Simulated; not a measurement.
**Molecular dynamics, with input and output: SiH₄ClF (part 1 of 3)**

System: SiH₄ClF.
Method: RKS PBE0-D4/def2-SVP.

It belongs to a series of runs on one base structure; here: dynamics from the highest image of the converged band. Figures and captions count atoms from 1; the log counts them from 0 in places.

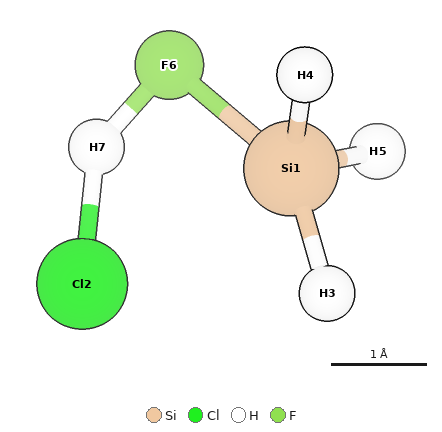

Fig. 1: The starting structure (ball-and-stick view, seen at a tilt; atoms are numbered from 1 in the order of the input).

Input
```yaml
crystal:
  periodic: [false, false, false]
  atoms:
    - { symbol: Si, position_ang: [-0.198746, 0.0, -0.092005] }
    - { symbol: Cl, position_ang: [0.058023, 0.0, 2.428368] }
    - { symbol: H, position_ang: [1.290436, 0.0, -0.011104] }
    - { symbol: H, position_ang: [-0.55582, 1.263235, -0.789145] }
    - { symbol: H, position_ang: [-0.55582, -1.263235, -0.789145] }
    - { symbol: F, position_ang: [-1.857332, 0.0, 0.775221] }
    - { symbol: H, position_ang: [-1.325641, 0.0, 1.800607] }
basis:
  gaussian: { orbitals: def2-SVP }
hamiltonian:
  xc: pbe0
  dispersion: d4
md:
  timestep: 0.5
  n_steps: 200
  ensemble: nve
  temperature: 100.0
  initial_velocities: maxwell_boltzmann
  seed: 8489
```

Machine: 1 thread of Arm Neoverse V2, 24 GiB of memory available, shared host.

Launch command:
```bash
dft run input.yaml --threads 1 --pin off --max-ram 2048MiB --backend cpu --events-out ev --progress --plain --runs-dir out
```

The program's output
```
Engine: dft, aarch64-unknown-linux-gnu
Functional definition: PBE0
  parameter a = 0.25
  parameter kappa = 0.804
  parameter beta = 0.06672455060314922
  exchange = (1 - a)*pbe_x(kappa = kappa, mu = beta*pi^2/3) + a*exact_x
  correlation = pbe_c(beta = beta)
709 factors; integrals over basis functions are off by at most 6.8e-4 eV
mean field evaluation 1: about -23162.5236 eV, gradient 2.3e1 eV
mean field evaluation 2: about -23161.9270 eV, gradient 3.2e1 eV
mean field evaluation 4: about -23163.4386 eV, gradient 9.8e-1 eV
mean field evaluation 8: about -23163.4434 eV, gradient 4.9e-3 eV
mean field -23163.44336297 eV, -851.2408428433 hartree, gradient 6.9e-5 eV, S^2 0.000000; 0 other end points of the search recorded, 0 dependent functions left out
the calculation of the forces begins
reference -23163.44338458 eV, -851.2408436374 hartree; 22, 22 occupied and 48, 48 virtual orbitals, 709 factors
md step     0: t =     0.00 fs  T =   100.0 K  F+E_penalty+E_count = -23163.54031455 eV  E_kin = 0.064630 eV  conserved = -23163.47568455 eV  (23 SCF iters)
these checks for a lower state are left out or cut short: starts, cluster_reference, orbital_swaps, neighbouring_geometries, increment
709 factors; integrals over basis functions are off by at most 6.6e-4 eV
mean field evaluation 16: about -23163.4421 eV, gradient 3.5e-4 eV
mean field -23163.44209864 eV, -851.2407963799 hartree, gradient 9.7e-6 eV, S^2 0.000000; 0 other end points of the search recorded, 0 dependent functions left out
the calculation of the forces begins
reference -23163.44212025 eV, -851.2407971743 hartree; 22, 22 occupied and 48, 48 virtual orbitals, 709 factors
md step     1: t =     0.50 fs  T =    98.0 K  F+E_penalty+E_count = -23163.53902148 eV  E_kin = 0.063345 eV  conserved = -23163.47567600 eV  (22 SCF iters)
[... from here on the SCF iterations and repeated set-up lines of each step are left out, up to the last step ...]
md step     2: t =     1.00 fs  T =    92.3 K  F+E_penalty+E_count = -23163.53531107 eV  E_kin = 0.059668 eV  conserved = -23163.47564344 eV  (22 SCF iters)
md step     3: t =     1.50 fs  T =    83.7 K  F+E_penalty+E_count = -23163.52971285 eV  E_kin = 0.054121 eV  conserved = -23163.47559152 eV  (22 SCF iters)
md step     4: t =     2.00 fs  T =    73.5 K  F+E_penalty+E_count = -23163.52305760 eV  E_kin = 0.047528 eV  conserved = -23163.47552920 eV  (21 SCF iters)
md step     5: t =     2.50 fs  T =    63.2 K  F+E_penalty+E_count = -23163.51633729 eV  E_kin = 0.040869 eV  conserved = -23163.47546842 eV  (21 SCF iters)
md step     6: t =     3.00 fs  T =    54.3 K  F+E_penalty+E_count = -23163.51052248 eV  E_kin = 0.035102 eV  conserved = -23163.47542040 eV  (21 SCF iters)
md step     7: t =     3.50 fs  T =    47.9 K  F+E_penalty+E_count = -23163.50637910 eV  E_kin = 0.030985 eV  conserved = -23163.47539408 eV  (20 SCF iters)
md step     8: t =     4.00 fs  T =    44.8 K  F+E_penalty+E_count = -23163.50432445 eV  E_kin = 0.028930 eV  conserved = -23163.47539427 eV  (21 SCF iters)
md step     9: t =     4.50 fs  T =    44.8 K  F+E_penalty+E_count = -23163.50435840 eV  E_kin = 0.028939 eV  conserved = -23163.47541913 eV  (22 SCF iters)
md step    10: t =     5.00 fs  T =    47.4 K  F+E_penalty+E_count = -23163.50608954 eV  E_kin = 0.030628 eV  conserved = -23163.47546175 eV  (22 SCF iters)
md step    11: t =     5.50 fs  T =    51.6 K  F+E_penalty+E_count = -23163.50884317 eV  E_kin = 0.033331 eV  conserved = -23163.47551188 eV  (21 SCF iters)
md step    12: t =     6.00 fs  T =    56.1 K  F+E_penalty+E_count = -23163.51182043 eV  E_kin = 0.036262 eV  conserved = -23163.47555835 eV  (22 SCF iters)
md step    13: t =     6.50 fs  T =    59.8 K  F+E_penalty+E_count = -23163.51426945 eV  E_kin = 0.038676 eV  conserved = -23163.47559303 eV  (22 SCF iters)
md step    14: t =     7.00 fs  T =    61.9 K  F+E_penalty+E_count = -23163.51562572 eV  E_kin = 0.040016 eV  conserved = -23163.47560981 eV  (22 SCF iters)
md step    15: t =     7.50 fs  T =    61.9 K  F+E_penalty+E_count = -23163.51560646 eV  E_kin = 0.040000 eV  conserved = -23163.47560669 eV  (22 SCF iters)
md step    16: t =     8.00 fs  T =    59.8 K  F+E_penalty+E_count = -23163.51424544 eV  E_kin = 0.038660 eV  conserved = -23163.47558559 eV  (22 SCF iters)
md step    17: t =     8.50 fs  T =    56.2 K  F+E_penalty+E_count = -23163.51187178 eV  E_kin = 0.036322 eV  conserved = -23163.47554948 eV  (22 SCF iters)
md step    18: t =     9.00 fs  T =    51.9 K  F+E_penalty+E_count = -23163.50905033 eV  E_kin = 0.033546 eV  conserved = -23163.47550477 eV  (22 SCF iters)
md step    19: t =     9.50 fs  T =    48.0 K  F+E_penalty+E_count = -23163.50648580 eV  E_kin = 0.031027 eV  conserved = -23163.47545836 eV  (22 SCF iters)
md step    20: t =    10.00 fs  T =    45.6 K  F+E_penalty+E_count = -23163.50491244 eV  E_kin = 0.029495 eV  conserved = -23163.47541754 eV  (22 SCF iters)
md step    21: t =    10.50 fs  T =    45.8 K  F+E_penalty+E_count = -23163.50497872 eV  E_kin = 0.029590 eV  conserved = -23163.47538883 eV  (23 SCF iters)
md step    22: t =    11.00 fs  T =    49.2 K  F+E_penalty+E_count = -23163.50714325 eV  E_kin = 0.031766 eV  conserved = -23163.47537697 eV  (22 SCF iters)
md step    23: t =    11.50 fs  T =    56.0 K  F+E_penalty+E_count = -23163.51159684 eV  E_kin = 0.036212 eV  conserved = -23163.47538455 eV  (22 SCF iters)
md step    24: t =    12.00 fs  T =    66.2 K  F+E_penalty+E_count = -23163.51822261 eV  E_kin = 0.042811 eV  conserved = -23163.47541119 eV  (24 SCF iters)
md step    25: t =    12.50 fs  T =    79.1 K  F+E_penalty+E_count = -23163.52660275 eV  E_kin = 0.051149 eV  conserved = -23163.47545353 eV  (24 SCF iters)
md step    26: t =    13.00 fs  T =    93.7 K  F+E_penalty+E_count = -23163.53607254 eV  E_kin = 0.060567 eV  conserved = -23163.47550592 eV  (24 SCF iters)
md step    27: t =    13.50 fs  T =   108.7 K  F+E_penalty+E_count = -23163.54581339 eV  E_kin = 0.070253 eV  conserved = -23163.47556044 eV  (23 SCF iters)
md step    28: t =    14.00 fs  T =   122.8 K  F+E_penalty+E_count = -23163.55497458 eV  E_kin = 0.079366 eV  conserved = -23163.47560892 eV  (24 SCF iters)
md step    29: t =    14.50 fs  T =   134.9 K  F+E_penalty+E_count = -23163.56280346 eV  E_kin = 0.087160 eV  conserved = -23163.47564312 eV  (24 SCF iters)
md step    30: t =    15.00 fs  T =   144.1 K  F+E_penalty+E_count = -23163.56877087 eV  E_kin = 0.093113 eV  conserved = -23163.47565785 eV  (24 SCF iters)
md step    31: t =    15.50 fs  T =   150.1 K  F+E_penalty+E_count = -23163.57266553 eV  E_kin = 0.097017 eV  conserved = -23163.47564901 eV  (24 SCF iters)
md step    32: t =    16.00 fs  T =   153.2 K  F+E_penalty+E_count = -23163.57465006 eV  E_kin = 0.099033 eV  conserved = -23163.47561677 eV  (23 SCF iters)
md step    33: t =    16.50 fs  T =   154.2 K  F+E_penalty+E_count = -23163.57525570 eV  E_kin = 0.099690 eV  conserved = -23163.47556532 eV  (24 SCF iters)
md step    34: t =    17.00 fs  T =   154.4 K  F+E_penalty+E_count = -23163.57531141 eV  E_kin = 0.099808 eV  conserved = -23163.47550386 eV  (24 SCF iters)
md step    35: t =    17.50 fs  T =   155.3 K  F+E_penalty+E_count = -23163.57580507 eV  E_kin = 0.100362 eV  conserved = -23163.47544287 eV  (24 SCF iters)
md step    36: t =    18.00 fs  T =   158.3 K  F+E_penalty+E_count = -23163.57770529 eV  E_kin = 0.102310 eV  conserved = -23163.47539507 eV  (24 SCF iters)
md step    37: t =    18.50 fs  T =   164.6 K  F+E_penalty+E_count = -23163.58176911 eV  E_kin = 0.106399 eV  conserved = -23163.47537048 eV  (22 SCF iters)
md step    38: t =    19.00 fs  T =   174.9 K  F+E_penalty+E_count = -23163.58838817 eV  E_kin = 0.113014 eV  conserved = -23163.47537393 eV  (23 SCF iters)
md step    39: t =    19.50 fs  T =   188.9 K  F+E_penalty+E_count = -23163.59751282 eV  E_kin = 0.122109 eV  conserved = -23163.47540406 eV  (22 SCF iters)
md step    40: t =    20.00 fs  T =   206.1 K  F+E_penalty+E_count = -23163.60867458 eV  E_kin = 0.133221 eV  conserved = -23163.47545339 eV  (23 SCF iters)
md step    41: t =    20.50 fs  T =   225.3 K  F+E_penalty+E_count = -23163.62110184 eV  E_kin = 0.145592 eV  conserved = -23163.47551003 eV  (22 SCF iters)
md step    42: t =    21.00 fs  T =   245.0 K  F+E_penalty+E_count = -23163.63389973 eV  E_kin = 0.158337 eV  conserved = -23163.47556247 eV  (24 SCF iters)
md step    43: t =    21.50 fs  T =   264.0 K  F+E_penalty+E_count = -23163.64624219 eV  E_kin = 0.170642 eV  conserved = -23163.47559972 eV  (24 SCF iters)
md step    44: t =    22.00 fs  T =   281.5 K  F+E_penalty+E_count = -23163.65754128 eV  E_kin = 0.181927 eV  conserved = -23163.47561470 eV  (23 SCF iters)
md step    45: t =    22.50 fs  T =   297.0 K  F+E_penalty+E_count = -23163.66755767 eV  E_kin = 0.191952 eV  conserved = -23163.47560525 eV  (24 SCF iters)
md step    46: t =    23.00 fs  T =   310.8 K  F+E_penalty+E_count = -23163.67643894 eV  E_kin = 0.200866 eV  conserved = -23163.47557343 eV  (24 SCF iters)
md step    47: t =    23.50 fs  T =   323.6 K  F+E_penalty+E_count = -23163.68468882 eV  E_kin = 0.209163 eV  conserved = -23163.47552569 eV  (23 SCF iters)
md step    48: t =    24.00 fs  T =   336.7 K  F+E_penalty+E_count = -23163.69307388 eV  E_kin = 0.217605 eV  conserved = -23163.47546915 eV  (24 SCF iters)
md step    49: t =    24.50 fs  T =   351.4 K  F+E_penalty+E_count = -23163.70249435 eV  E_kin = 0.227080 eV  conserved = -23163.47541411 eV  (22 SCF iters)
md step    50: t =    25.00 fs  T =   369.0 K  F+E_penalty+E_count = -23163.71382735 eV  E_kin = 0.238457 eV  conserved = -23163.47537045 eV  (22 SCF iters)
md step    51: t =    25.50 fs  T =   390.6 K  F+E_penalty+E_count = -23163.72777334 eV  E_kin = 0.252427 eV  conserved = -23163.47534630 eV  (23 SCF iters)
md step    52: t =    26.00 fs  T =   416.8 K  F+E_penalty+E_count = -23163.74472692 eV  E_kin = 0.269380 eV  conserved = -23163.47534703 eV  (22 SCF iters)
md step    53: t =    26.50 fs  T =   447.7 K  F+E_penalty+E_count = -23163.76469262 eV  E_kin = 0.289318 eV  conserved = -23163.47537437 eV  (22 SCF iters)
md step    54: t =    27.00 fs  T =   482.5 K  F+E_penalty+E_count = -23163.78726071 eV  E_kin = 0.311835 eV  conserved = -23163.47542530 eV  (22 SCF iters)
md step    55: t =    27.50 fs  T =   520.1 K  F+E_penalty+E_count = -23163.81165248 eV  E_kin = 0.336159 eV  conserved = -23163.47549323 eV  (22 SCF iters)
md step    56: t =    28.00 fs  T =   559.0 K  F+E_penalty+E_count = -23163.83682792 eV  E_kin = 0.361260 eV  conserved = -23163.47556831 eV  (22 SCF iters)
md step    57: t =    28.50 fs  T =   597.3 K  F+E_penalty+E_count = -23163.86164275 eV  E_kin = 0.386004 eV  conserved = -23163.47563829 eV  (22 SCF iters, 3 dispersion substeps)
md step    58: t =    29.00 fs  T =   633.4 K  F+E_penalty+E_count = -23163.88503444 eV  E_kin = 0.409342 eV  conserved = -23163.47569274 eV  (22 SCF iters, 3 dispersion substeps)
md step    59: t =    29.50 fs  T =   666.1 K  F+E_penalty+E_count = -23163.90619813 eV  E_kin = 0.430476 eV  conserved = -23163.47572216 eV  (22 SCF iters, 3 dispersion substeps)
md step    60: t =    30.00 fs  T =   694.7 K  F+E_penalty+E_count = -23163.92472900 eV  E_kin = 0.449007 eV  conserved = -23163.47572170 eV  (28 SCF iters, 3 dispersion substeps)
md step    61: t =    30.50 fs  T =   719.5 K  F+E_penalty+E_count = -23163.94069287 eV  E_kin = 0.465000 eV  conserved = -23163.47569249 eV  (23 SCF iters, 3 dispersion substeps)
md step    62: t =    31.00 fs  T =   741.1 K  F+E_penalty+E_count = -23163.95460487 eV  E_kin = 0.478963 eV  conserved = -23163.47564232 eV  (27 SCF iters, 3 dispersion substeps)
md step    63: t =    31.50 fs  T =   760.8 K  F+E_penalty+E_count = -23163.96730964 eV  E_kin = 0.491727 eV  conserved = -23163.47558274 eV  (28 SCF iters, 3 dispersion substeps)
md step    64: t =    32.00 fs  T =   780.2 K  F+E_penalty+E_count = -23163.97978894 eV  E_kin = 0.504260 eV  conserved = -23163.47552858 eV  (28 SCF iters, 3 dispersion substeps)
md step    65: t =    32.50 fs  T =   800.6 K  F+E_penalty+E_count = -23163.99293288 eV  E_kin = 0.517440 eV  conserved = -23163.47549308 eV  (22 SCF iters, 3 dispersion substeps)
md step    66: t =    33.00 fs  T =   822.9 K  F+E_penalty+E_count = -23164.00733665 eV  E_kin = 0.531852 eV  conserved = -23163.47548444 eV  (22 SCF iters, 3 dispersion substeps)
md step    67: t =    33.50 fs  T =   847.4 K  F+E_penalty+E_count = -23164.02317455 eV  E_kin = 0.547671 eV  conserved = -23163.47550365 eV  (22 SCF iters, 3 dispersion substeps)
md step    68: t =    34.00 fs  T =   873.6 K  F+E_penalty+E_count = -23164.04018339 eV  E_kin = 0.564638 eV  conserved = -23163.47554490 eV  (22 SCF iters, 3 dispersion substeps)
md step    69: t =    34.50 fs  T =   900.8 K  F+E_penalty+E_count = -23164.05775283 eV  E_kin = 0.582155 eV  conserved = -23163.47559749 eV  (22 SCF iters, 3 dispersion substeps)
md step    70: t =    35.00 fs  T =   927.5 K  F+E_penalty+E_count = -23164.07509201 eV  E_kin = 0.599443 eV  conserved = -23163.47564948 eV  (22 SCF iters, 3 dispersion substeps)
md step    71: t =    35.50 fs  T =   952.7 K  F+E_penalty+E_count = -23164.09142030 eV  E_kin = 0.615731 eV  conserved = -23163.47568961 eV  (22 SCF iters, 3 dispersion substeps)
md step    72: t =    36.00 fs  T =   975.4 K  F+E_penalty+E_count = -23164.10613632 eV  E_kin = 0.630425 eV  conserved = -23163.47571090 eV  (22 SCF iters, 3 dispersion substeps)
md step    73: t =    36.50 fs  T =   995.2 K  F+E_penalty+E_count = -23164.11892656 eV  E_kin = 0.643216 eV  conserved = -23163.47571079 eV  (22 SCF iters, 3 dispersion substeps)
md step    74: t =    37.00 fs  T =  1012.1 K  F+E_penalty+E_count = -23164.12980494 eV  E_kin = 0.654113 eV  conserved = -23163.47569186 eV  (22 SCF iters, 3 dispersion substeps)
md step    75: t =    37.50 fs  T =  1026.5 K  F+E_penalty+E_count = -23164.13908586 eV  E_kin = 0.663428 eV  conserved = -23163.47565794 eV  (22 SCF iters, 3 dispersion substeps)
md step    76: t =    38.00 fs  T =  1039.3 K  F+E_penalty+E_count = -23164.14731930 eV  E_kin = 0.671705 eV  conserved = -23163.47561442 eV  (22 SCF iters, 3 dispersion substeps)
md step    77: t =    38.50 fs  T =  1051.6 K  F+E_penalty+E_count = -23164.15520534 eV  E_kin = 0.679638 eV  conserved = -23163.47556721 eV  (22 SCF iters, 3 dispersion substeps)
md step    78: t =    39.00 fs  T =  1064.5 K  F+E_penalty+E_count = -23164.16350647 eV  E_kin = 0.687987 eV  conserved = -23163.47551988 eV  (22 SCF iters, 3 dispersion substeps)
md step    79: t =    39.50 fs  T =  1079.2 K  F+E_penalty+E_count = -23164.17297548 eV  E_kin = 0.697499 eV  conserved = -23163.47547676 eV  (22 SCF iters, 3 dispersion substeps)
md step    80: t =    40.00 fs  T =  1096.8 K  F+E_penalty+E_count = -23164.18429894 eV  E_kin = 0.708850 eV  conserved = -23163.47544867 eV  (22 SCF iters, 3 dispersion substeps)
md step    81: t =    40.50 fs  T =  1118.0 K  F+E_penalty+E_count = -23164.19801379 eV  E_kin = 0.722590 eV  conserved = -23163.47542373 eV  (22 SCF iters, 3 dispersion substeps)
md step    82: t =    41.00 fs  T =  1143.6 K  F+E_penalty+E_count = -23164.21450181 eV  E_kin = 0.739089 eV  conserved = -23163.47541273 eV  (21 SCF iters, 3 dispersion substeps)
md step    83: t =    41.50 fs  T =  1173.6 K  F+E_penalty+E_count = -23164.23390800 eV  E_kin = 0.758489 eV  conserved = -23163.47541921 eV  (22 SCF iters, 3 dispersion substeps)
md step    84: t =    42.00 fs  T =  1207.9 K  F+E_penalty+E_count = -23164.25609705 eV  E_kin = 0.780651 eV  conserved = -23163.47544572 eV  (22 SCF iters, 3 dispersion substeps)
md step    85: t =    42.50 fs  T =  1245.7 K  F+E_penalty+E_count = -23164.28061778 eV  E_kin = 0.805126 eV  conserved = -23163.47549208 eV  (22 SCF iters, 3 dispersion substeps)
md step    86: t =    43.00 fs  T =  1286.0 K  F+E_penalty+E_count = -23164.30670743 eV  E_kin = 0.831152 eV  conserved = -23163.47555527 eV  (22 SCF iters, 3 dispersion substeps)
md step    87: t =    43.50 fs  T =  1327.1 K  F+E_penalty+E_count = -23164.33335352 eV  E_kin = 0.857727 eV  conserved = -23163.47562649 eV  (22 SCF iters, 3 dispersion substeps)
md step    88: t =    44.00 fs  T =  1367.4 K  F+E_penalty+E_count = -23164.35943070 eV  E_kin = 0.883737 eV  conserved = -23163.47569344 eV  (22 SCF iters, 3 dispersion substeps)
md step    89: t =    44.50 fs  T =  1405.2 K  F+E_penalty+E_count = -23164.38389279 eV  E_kin = 0.908150 eV  conserved = -23163.47574266 eV  (22 SCF iters, 3 dispersion substeps)
md step    90: t =    45.00 fs  T =  1439.3 K  F+E_penalty+E_count = -23164.40597944 eV  E_kin = 0.930216 eV  conserved = -23163.47576348 eV  (22 SCF iters, 3 dispersion substeps)
md step    91: t =    45.50 fs  T =  1469.3 K  F+E_penalty+E_count = -23164.42537872 eV  E_kin = 0.949627 eV  conserved = -23163.47575196 eV  (27 SCF iters, 3 dispersion substeps)
md step    92: t =    46.00 fs  T =  1495.6 K  F+E_penalty+E_count = -23164.44228817 eV  E_kin = 0.966576 eV  conserved = -23163.47571175 eV  (28 SCF iters, 3 dispersion substeps)
```

The PBE0-D4/def2-SVP dynamics run behind this (7 atoms in its input) needed 6.6 min of wall time on one thread of Arm Neoverse V2. The machine was shared with other jobs. The program was a development build.
